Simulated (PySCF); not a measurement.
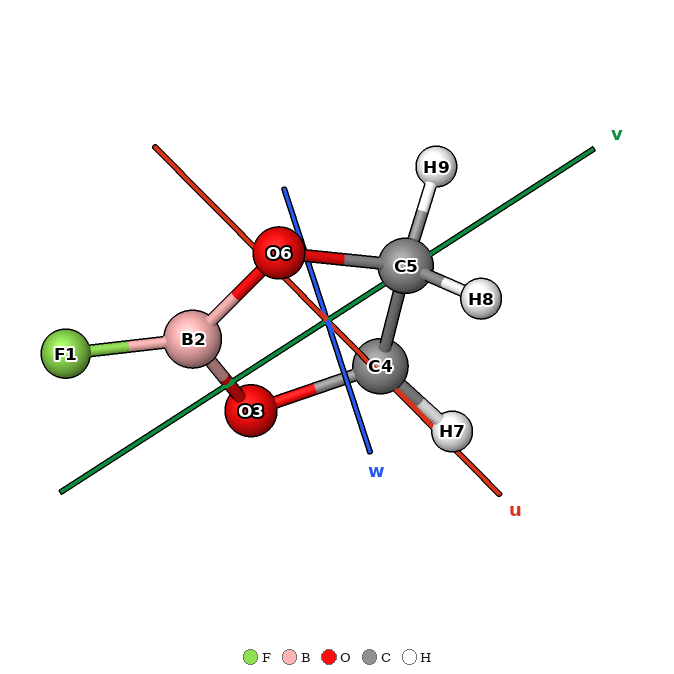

The lines u, v and w are the principal axes of the g tensor. Charge 0, doublet. Computed geometry: GFN2-xTB optimisation. No frequency run is at hand to confirm it as a minimum. Properties computed with UKS B3LYP, pcH-1 on B C F H O, non-relativistic, mean-field spin-orbit, GIAO (PySCF 2.14.0).

Question. Along which axis does g lie farthest from the free-electron value?

Answer. Along u (nearly parallel to the B2–O3 bond): the shift is 1743 ppm.

Give the principal values and shifts.

```
axis        g  shift (ppm)
   u  2.00406         1743
   v  2.00325          932
   w  2.00212         −202
```

The geometry is semi-empirical. Around B such bond lengths and angles can be off by a tenth of an ångström or more and by several degrees, and values that hang on the shape move with them.

Timing: the PySCF run behind this (9 atoms in its input) took 20 s on one thread of Arm Neoverse V1, with a peak memory of 0.7 GiB. The host was shared, so the time is rough.
